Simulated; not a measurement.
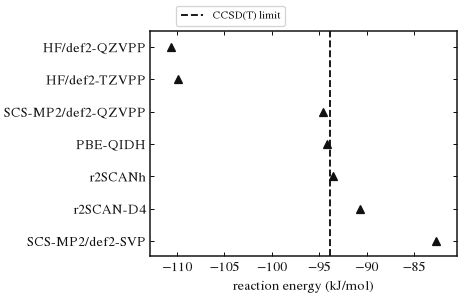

Electronic reaction energy of C₃H₁₀N₂ (CC(N)CN) + H₂ ([H][H]) → C₃H₉N (CC(C)N) + NH₃ (N) (SMILES in brackets) at several levels (functionals in def2-TZVPP unless a basis is named), isolated molecules at PBE0-D4 triple-zeta geometries, minima by their frequencies, no zero-point or thermal terms. The line is frozen-core CCSD(T) at the basis limit (MP2 extrapolated from triple and quadruple zeta, plus CCSD(T) less MP2 in a smaller set). PBE-QIDH holds a correlation term that converges slowly with the basis, so part of the distance to the limit is basis error. No dispersion term is added to PBE-QIDH and r2SCANh. The distance of SCS-MP2/def2-QZVPP and SCS-MP2/def2-SVP to the limit includes basis error.

Question: What range do the values span, the line included?

Answer: From −110.6 kJ/mol (HF/def2-QZVPP) to −82.7 kJ/mol (SCS-MP2/def2-SVP).

Question: Give the values.

Answer:
| level | kJ/mol | less CCSD(T) limit |
| --- | --- | --- |
| HF/def2-QZVPP | −110.6 | −16.8 |
| HF/def2-TZVPP | −109.9 | −16.1 |
| SCS-MP2/def2-QZVPP | −94.6 | −0.8 |
| PBE-QIDH | −94.1 | −0.3 |
| r2SCANh | −93.6 | 0.3 |
| r2SCAN-D4 | −90.7 | 3.2 |
| SCS-MP2/def2-SVP | −82.7 | 11.1 |
| CCSD(T) limit | −93.8 | 0.0 |

Caveats: one conformer of each flexible molecule.
